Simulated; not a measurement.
# Zn3CdSe4: levels of theory

The task, for Zn3CdSe4: compare levels of theory; the runs are relaxing the atoms and single point.

Program: an electronic-structure code. Level of theory: DFT PBEsol, scalar-relativistic, plane waves, PAW, and further levels as typed in the inputs. These are calculated values, not measurements.

## (1) Starting point

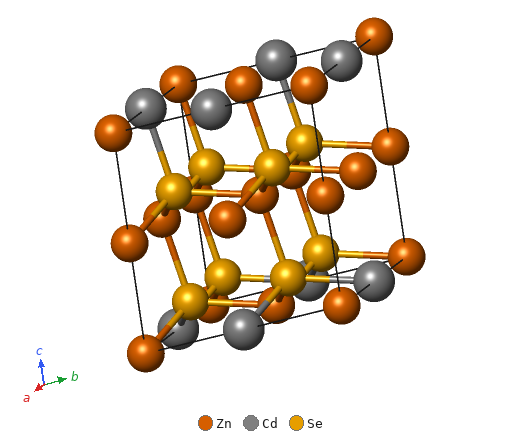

The starting structure, seen slightly off an axis (zinc orange, cadmium grey, selenium amber). Atoms on the faces are drawn again on the opposite ones.

Coordinates:

```cif
data_structure
_symmetry_space_group_name_H-M 'Amm2'
_symmetry_Int_Tables_number 38
_cell_length_a 4.0801
_cell_length_b 8.1603
_cell_length_c 11.5404
_cell_angle_alpha 90.000
_cell_angle_beta 90.000
_cell_angle_gamma 90.000
_cell_volume 384.24
loop_
_atom_site_label
_atom_site_type_symbol
_atom_site_symmetry_multiplicity
_atom_site_Wyckoff_symbol
_atom_site_fract_x
_atom_site_fract_y
_atom_site_fract_z
_atom_site_occupancy
Zn1 Zn 4 d 0.00000 0.25000 0.25000 1
Cd1 Cd 2 b 0.50000 0.50000 0.50000 1
Zn2 Zn 2 b 0.50000 0.50000 0.00000 1
Se1 Se 2 a 0.00000 0.50000 0.37500 1
Se2 Se 2 a 0.00000 0.00000 0.37500 1
Se3 Se 4 e 0.50000 0.75000 0.62500 1
```

## (2) Relaxing the atoms: Zn3CdSe4, no spin

input.yaml

```yaml
crystal:
  lattice:
    - [0.0, 5.7702, 5.7702]
    - [5.7702, 0.0, 5.7702]
    - [5.7702, 5.7702, 0.0]
  atoms:
    - { symbol: Zn, position: [0.0, 0.0, 0.0] }
    - { symbol: Zn, position: [0.0, 0.0, 0.5] }
    - { symbol: Cd, position: [0.0, 0.5, 0.0] }
    - { symbol: Zn, position: [0.0, 0.5, 0.5] }
    - { symbol: Se, position: [0.125, 0.125, 0.125] }
    - { symbol: Se, position: [0.125, 0.125, 0.625] }
    - { symbol: Se, position: [0.125, 0.625, 0.125] }
    - { symbol: Se, position: [0.125, 0.625, 0.625] }
    - { symbol: Cd, position: [0.5, 0.0, 0.0] }
    - { symbol: Zn, position: [0.5, 0.0, 0.5] }
    - { symbol: Zn, position: [0.5, 0.5, 0.0] }
    - { symbol: Zn, position: [0.5, 0.5, 0.5] }
    - { symbol: Se, position: [0.625, 0.125, 0.125] }
    - { symbol: Se, position: [0.625, 0.125, 0.625] }
    - { symbol: Se, position: [0.625, 0.625, 0.125] }
    - { symbol: Se, position: [0.625, 0.625, 0.625] }
scf:
  occupations: { method: gaussian, width: 0.01 }
output:
  forces: true
  stress: true
hamiltonian:
  xc: pbesol
kpoints:
  mp_grid: { grid: [3, 3, 3] }
relax:
  f_tol: 0.005
```

The run is started by

```bash
dft run input.yaml --threads 16 --pin off --max-ram 49152MiB --backend cpu --events-out ev --progress --plain --runs-dir out
```

What it wrote (excerpt; [...] marks lines left out):

```text
Warning: output.stress: scf.convergence.dr2_threshold = 2.5e-8 eV (the default of a walk held to its f_tol) is looser than the 1.6e-9 eV advised for a printed stress (1e-10 eV for each atom of the cell: 16). What an SCF threshold leaves in a stress goes as its square root, and in the free [...]
Warning: RAYON_NUM_THREADS=16 ignored (pool sized by the plan → 16); use --threads N
[...]
Pseudopotentials: kind: paw
Pseudopotential: Zn, paw, valence charge 12, recommended cutoff 420 eV (normal), Zn.paw
Pseudopotential: Cd, paw, valence charge 20, recommended cutoff 420 eV (normal), Cd.paw
Pseudopotential: Se, paw, valence charge 16, recommended cutoff 420 eV (normal), Se.paw
Functional definition: PBEsol
[...]
Crystal: 16 atoms, lattice volume = 384.240 Å³
Basis set: ecut = 420 eV, 7583 PW (Γ), exchange–correlation on 120×120×120 points (8 copies of the dense FFT grid, shifted against one another)
Bands: 144, of which v1, the nominal top of the filled ones, is band 120 counted from 1 (119 counted from 0)
Symmetry: 8 space group operations
Space group: Amm2 (ITA 38), of the structure as read, at distance tolerance 7.3e-5 Å
k-points: 8 of 27 (time reversal used)
[...]
SCF iter   1: F=—  HF=-79456.748139 eV  |F-HF|=—  |Δ(HF+E_count)|=         —  Δρ=3.74e-3  dr2=5.89e-2  ethr=1.77e-3  ⟨swp⟩=6.0  Hψ=4059  notcnv=0  defer=18
[...]
relax step   1: F+E_penalty+E_count = -79456.73218672 eV  Δ(F+E_penalty+E_count) = +0.000e0 eV  max|allowed force component| = 1.521e0 eV/Å  Δτ_max = 0.0000 Å  (8 SCF iters, dr2 threshold 6.25e-7 eV, accepted)
[...]
--- Stress (GPa, compression-positive) ---
       -0.727805       0.097626      -0.000000
        0.097626      -0.727805       0.000000
       -0.000000       0.000000      -0.624194
  P = ⅓ Tr σ = -0.6933 GPa (-6.933 kbar)
--- Relaxed structure (5 steps of the walk, 5 accepted, 0 SCFs on fresh bases) ---
  F+E_penalty+E_count = -79457.21882837 eV   max|allowed force component| = 1.928e-3 eV/Å
  atoms:
    - { symbol: Zn, position: [-0.00016657391168937015, -0.00016657391168937058, -0.0013016466270855368] }
    - { symbol: Zn, position: [-0.00016657391168937034, -0.00016657391168937034, 0.5016347944504642] }
    - { symbol: Cd, position: [0.0016634147026940993, 0.5016634147026942, -0.0016634147026940993] }
    - { symbol: Zn, position: [-0.0007435252599344855, 0.4992564747400655, 0.5007435252599345] }
    - { symbol: Se, position: [0.11328050342854822, 0.11328050342854822, 0.13671949657145177] }
    - { symbol: Se, position: [0.12470779884765033, 0.12470779884765033, 0.6252922011523497] }
    - { symbol: Se, position: [0.1307124780522104, 0.6307124780522102, 0.13065712315605438] }
    - { symbol: Se, position: [0.1307124780522103, 0.6307124780522103, 0.6079179207395252] }
    - { symbol: Cd, position: [0.5016634147026942, 0.0016634147026940993, -0.0016634147026940993] }
    - { symbol: Zn, position: [0.4992564747400655, -0.0007435252599344855, 0.5007435252599345] }
    - { symbol: Zn, position: [0.4998334260883107, 0.4998334260883107, -0.0013016466270855398] }
    - { symbol: Zn, position: [0.4998334260883107, 0.4998334260883107, 0.5016347944504643] }
    - { symbol: Se, position: [0.6307124780522102, 0.1307124780522104, 0.13065712315605438] }
    - { symbol: Se, position: [0.6307124780522103, 0.1307124780522103, 0.6079179207395252] }
    - { symbol: Se, position: [0.6132805034285482, 0.6132805034285482, 0.13671949657145188] }
    - { symbol: Se, position: [0.6247077988476504, 0.6247077988476504, 0.6252922011523496] }
```

Wall time 19 s (16 threads of Arm Neoverse V2, shared host); peak memory 2.1 GiB.

Relaxation path:

| step | energy from step 1 (eV/cell) | largest force component (eV/Å) |
| --- | --- | --- |
| 1 | 0.0000 | 1.5212 |
| 2 | -0.4608 | 0.2673 |
| 3 | -0.4863 | 0.0288 |
| 4 | -0.4866 | 0.0092 |
| 5 | -0.4866 | 0.0019 |

Step 1 is the start.

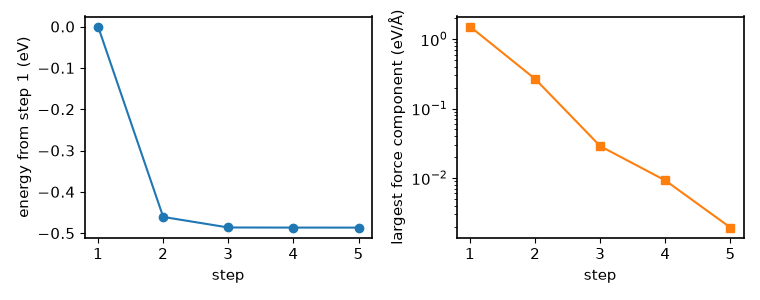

Energy and largest force along the relaxation.

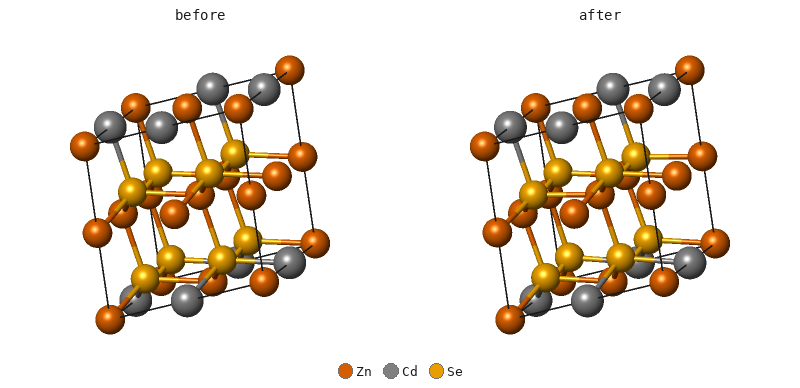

Before and after, at one scale.

## (3) Single point: r2SCAN

It takes the final geometry of step 2.

input.yaml

```yaml
crystal:
  lattice:
    - [0.0, 5.7702, 5.7702]
    - [5.7702, 0.0, 5.7702]
    - [5.7702, 5.7702, 0.0]
  atoms:
    - { symbol: Zn, position: [-0.0001665739, -0.0001665739, -0.0013016466] }
    - { symbol: Zn, position: [-0.0001665739, -0.0001665739, 0.5016347945] }
    - { symbol: Cd, position: [0.0016634147, 0.5016634147, -0.0016634147] }
    - { symbol: Zn, position: [-0.0007435253, 0.4992564747, 0.5007435253] }
    - { symbol: Se, position: [0.1132805034, 0.1132805034, 0.1367194966] }
    - { symbol: Se, position: [0.1247077988, 0.1247077988, 0.6252922012] }
    - { symbol: Se, position: [0.1307124781, 0.6307124781, 0.1306571232] }
    - { symbol: Se, position: [0.1307124781, 0.6307124781, 0.6079179207] }
    - { symbol: Cd, position: [0.5016634147, 0.0016634147, -0.0016634147] }
    - { symbol: Zn, position: [0.4992564747, -0.0007435253, 0.5007435253] }
    - { symbol: Zn, position: [0.4998334261, 0.4998334261, -0.0013016466] }
    - { symbol: Zn, position: [0.4998334261, 0.4998334261, 0.5016347945] }
    - { symbol: Se, position: [0.6307124781, 0.1307124781, 0.1306571232] }
    - { symbol: Se, position: [0.6307124781, 0.1307124781, 0.6079179207] }
    - { symbol: Se, position: [0.6132805034, 0.6132805034, 0.1367194966] }
    - { symbol: Se, position: [0.6247077988, 0.6247077988, 0.6252922012] }
scf:
  occupations: { method: gaussian, width: 0.01 }
  n_extra_bands: 12
output:
  eigenvalues: true
  eigenstates: { kpoints: [[0, 0, 0]], e_range: [-2, 3] }
hamiltonian:
  xc: r2scan
kpoints:
  mp_grid: { grid: [3, 3, 3] }
```

The run is started by

```bash
dft run input.yaml --threads 16 --pin off --max-ram 49152MiB --backend cpu --events-out ev --progress --plain --runs-dir out
```

What it wrote (excerpt; [...] marks lines left out):

```text
Warning: RAYON_NUM_THREADS=16 ignored (pool sized by the plan → 16); use --threads N
scf.n_extra_bands = 12 over 120 filled bands (N_el = 240.0): the run solves 132 bands
[...]
[... 1 set-up line as earlier in the session ...]
Pseudopotential: Zn, paw, valence charge 12, recommended cutoff 500 eV (meta_gga), Zn.paw
Pseudopotential: Cd, paw, valence charge 20, recommended cutoff 500 eV (meta_gga), Cd.paw
Pseudopotential: Se, paw, valence charge 16, recommended cutoff 500 eV (meta_gga), Se.paw
Functional definition: r2SCAN
[...]
Crystal: 16 atoms, lattice volume = 384.240 Å³
Basis set: ecut = 500 eV, 9721 PW (Γ), exchange–correlation on 240×240×240 points (64 copies of the dense FFT grid, shifted against one another)
Bands: 132, of which v1, the nominal top of the filled ones, is band 120 counted from 1 (119 counted from 0)
[... 2 set-up lines as earlier in the session ...]
k-points: 8 of 27 (time reversal used)
[...]
SCF iter   1: F=—  HF=-80328.319025 eV  |F-HF|=—  |Δ(HF+E_count)|=         —  Δρ=1.24e-2  dr2=2.79e-1  dr2_τ=6.42e-2  ethr=1.77e-3  ⟨swp⟩=6.0  Hψ=3762  notcnv=0  defer=1
[...]
SCF iter  10: F=-80328.315585 eV  HF=-80328.315585 eV  |F-HF|=6.97e-9  |Δ(HF+E_count)|=   7.05e-8  Δρ=2.22e-6  dr2=1.76e-8  dr2_τ=5.03e-10  ethr=4.17e-11  ⟨swp⟩=8.0  Hψ=3868  notcnv=0
[...]
NSCF: frozen V_eff on 1 k-points
SCF converged after 10 iterations
Free energy (F): -80328.315585 eV
[...]
E sigma→0 (E₀):  -80328.315585 eV
Fermi energy:    7.542306 eV
[...]
--- Band table (eV; the first three rows and the last of 8) ---
[...]
```

It took 12 s on 16 threads of Arm Neoverse V2, shared host; peak memory 3.1 GiB.

## (4) Single point: r2SCAN with spin-orbit coupling

It takes the final geometry of step 2.

input.yaml, as its differences from that of step 3:

```diff
@@ -30,3 +30,7 @@
   xc: r2scan
+  pseudopotentials: { kind: paw_fr }
 kpoints:
   mp_grid: { grid: [3, 3, 3] }
+magnetization:
+  noncollinear: true
+  spin_orbit: true
```

The run is started by

```bash
dft run input.yaml --threads 16 --pin off --max-ram 49152MiB --backend cpu --events-out ev --progress --plain --runs-dir out
```

What it wrote (excerpt; [...] marks lines left out):

```text
Warning: RAYON_NUM_THREADS=16 ignored (pool sized by the plan → 16); use --threads N
scf.n_extra_bands = 12 over 240 filled bands (N_el = 240.0): the run solves 252 bands
[...]
Pseudopotentials: kind: paw_fr
Pseudopotential: Zn, paw_fr, valence charge 12, recommended cutoff 500 eV (meta_gga), Zn.paw#standard-fr
Pseudopotential: Cd, paw_fr, valence charge 20, recommended cutoff 500 eV (meta_gga), Cd.paw#standard-fr
Pseudopotential: Se, paw_fr, valence charge 16, recommended cutoff 500 eV (meta_gga), Se.paw#standard-fr
[... 1 set-up line as earlier in the session ...]
[...]
non-collinear run that drives no moment, with spin-orbit: no starting moment large enough to seed its density (crystal.atoms[].spin), no starting occupations that ask for one, no magnetisation constraint and no magnetic field, so the semilocal B_xc is pinned to zero
Crystal: 16 atoms, lattice volume = 384.240 Å³
[...]
  site 4: m = (+0.0000, +0.0000, +0.0000) μB, |m| = 0.0000 μB  (R = 1.00 Å)
  site 5: m = (+0.0000, +0.0000, +0.0000) μB, |m| = 0.0000 μB  (R = 1.03 Å)
  site 6: m = (+0.0000, +0.0000, +0.0000) μB, |m| = 0.0000 μB  (R = 1.02 Å)
  site 7: m = (+0.0000, +0.0000, +0.0000) μB, |m| = 0.0000 μB  (R = 1.02 Å)
  site 8: m = (+0.0000, +0.0000, +0.0000) μB, |m| = 0.0000 μB  (R = 1.07 Å)
  site 9: m = (+0.0000, +0.0000, +0.0000) μB, |m| = 0.0000 μB  (R = 1.02 Å)
  site 10: m = (+0.0000, +0.0000, +0.0000) μB, |m| = 0.0000 μB  (R = 1.00 Å)
  site 11: m = (+0.0000, +0.0000, +0.0000) μB, |m| = 0.0000 μB  (R = 1.00 Å)
  site 12: m = (+0.0000, +0.0000, +0.0000) μB, |m| = 0.0000 μB  (R = 1.02 Å)
  site 13: m = (+0.0000, +0.0000, +0.0000) μB, |m| = 0.0000 μB  (R = 1.02 Å)
  site 14: m = (+0.0000, +0.0000, +0.0000) μB, |m| = 0.0000 μB  (R = 1.00 Å)
  site 15: m = (+0.0000, +0.0000, +0.0000) μB, |m| = 0.0000 μB  (R = 1.03 Å)
Free energy (F): -80272.503672 eV
[...]
E sigma→0 (E₀):  -80272.503672 eV
Fermi energy:    7.594509 eV
[...]
--- Band table (eV; the first three rows and the last of 8) ---
[...]
```

Run time: 2 min. Hardware: 16 threads of Arm Neoverse V2, shared host; peak memory 14 GiB.

## (5) Single point: HSE06, no spin

It takes the final geometry of step 2.

input.yaml, as its differences from that of step 4:

```diff
@@ -28,9 +28,9 @@
   eigenstates: { kpoints: [[0, 0, 0]], e_range: [-2, 3] }
+  write_density: true
+  write_potential: true
+  elf: true
+  volumetric_format: npy
 hamiltonian:
-  xc: r2scan
-  pseudopotentials: { kind: paw_fr }
+  xc: hse06
 kpoints:
   mp_grid: { grid: [3, 3, 3] }
-magnetization:
-  noncollinear: true
-  spin_orbit: true
```

The run is started by

```bash
dft run input.yaml --threads 16 --pin off --max-ram 49152MiB --backend cpu --events-out ev --progress --plain --runs-dir out
```

What it wrote (excerpt; [...] marks lines left out):

```text
Warning: RAYON_NUM_THREADS=16 ignored (pool sized by the plan → 16); use --threads N
scf.n_extra_bands = 12 over 120 filled bands (N_el = 240.0): the run solves 132 bands
[...]
[... 4 set-up lines as earlier in the session ...]
Functional definition: HSE06
[...]
Crystal: 16 atoms, lattice volume = 384.240 Å³
Basis set: ecut = 420 eV, 7583 PW (Γ)
Bands: 132, of which v1, the nominal top of the filled ones, is band 120 counted from 1 (119 counted from 0)
[... 2 set-up lines as earlier in the session ...]
k-points: 8 of 27 (time reversal used)
[...]
Frozen-core exchange: fock
[...]
SCF 2 stopped early in 7 iterations: F = -80207.034685 eV  dr2 = 1.02e-5
hybrid outer 1: dexx = +1.028e-1 eV, tail = 6.22e-4 eV
[...]
Frozen-core exchange: fock
[...]
SCF iter   5: F=-80207.033138 eV  HF=-80207.033138 eV  |F-HF|=4.42e-9  |Δ(HF+E_count)|=   5.22e-8  Δρ=1.83e-6  dr2=1.15e-8  ethr=7.21e-11  ⟨swp⟩=4.0  Hψ=2631  notcnv=0
[...]
hybrid outer 2: dexx = +9.095e-6 eV, tail = 3.24e-7 eV, Δε = 4.60e-3 eV (about 1.60e-4 eV left of the loop's levels)
NSCF: frozen V_eff on 1 k-points
hybrid SCF converged: 2 outer / 12 inner (+3 warm-up), last move |dexx| = 9.10e-6 eV, tail = 3.24e-7 eV
Stability not checked: this state was not tested for a lower state beside it, because the functional holds exact exchange (a hybrid, or Hartree-Fock), whose exchange loop this test does not read (fock_operator; see scf.lower_state_search)
Free energy (F): -80207.033138 eV
Frozen-core exchange: fock
[...]
E sigma→0 (E₀):  -80207.033138 eV
Fermi energy:    7.492445 eV
[...]
--- Band table (eV; the first three rows and the last of 8) ---
[...]
```

Run time: 88 s. Hardware: 16 threads of Arm Neoverse V2, shared host; peak memory 7.7 GiB.

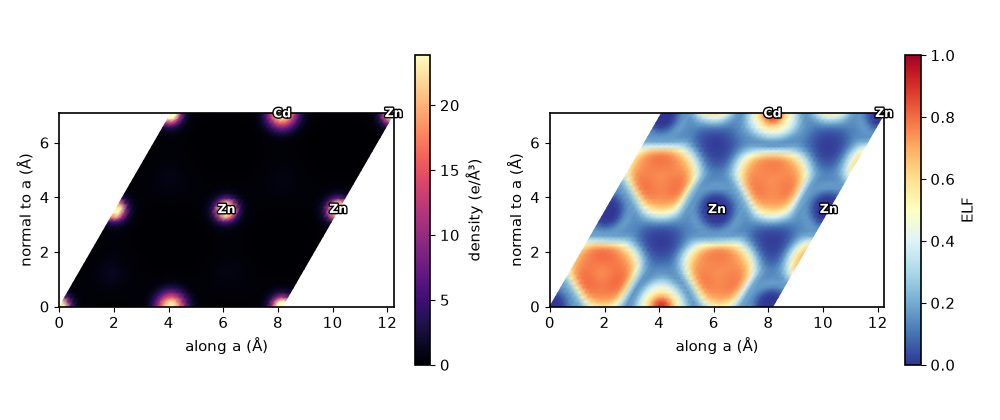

Density (left) and ELF (right) in a lattice plane of the grid's cell (edges 8.16 and 8.16 Å, at 0.002 of the third edge), which holds Zn and Cd. Only atoms in the plane are labelled; the density scale stops at 23.85 e/Å³. Both are smooth fields of the valence electrons: close to the nuclei they are not physical.

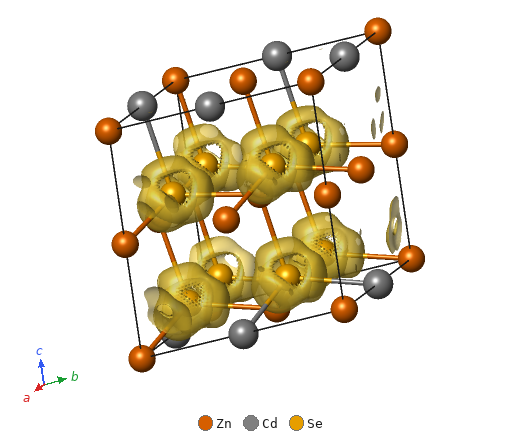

Surface of ELF = 0.77, drawn in one cell.

Maxima of ELF outside the ion cores: 0.84 on the Se–Zn line, 0.9 Å from Se; 0.83 on the Se–Cd line, 0.9 Å from Se; 0.83 in the shell around Se, 0.8 Å from Se.

## (6) Results

```
step                            level  volume (Å³/atom)  pressure (GPa)  energy (eV)  gap on the mesh (eV)   time
   2                           PBEsol             24.02            -0.7   -79457.219                   n/a   19 s
   3                           r2SCAN             24.02             n/a   -80328.316                  1.51   12 s
   4  r2SCAN with spin-orbit coupling             24.02             n/a   -80272.504                  1.41  2 min
   5                            HSE06             24.02             n/a   -80207.033                  2.03   88 s
```

Totals of different systems or levels have different zeros; only balanced differences at one level mean anything.

In words: The rows set the runs side by side; convergence of the settings was not tested in this session.
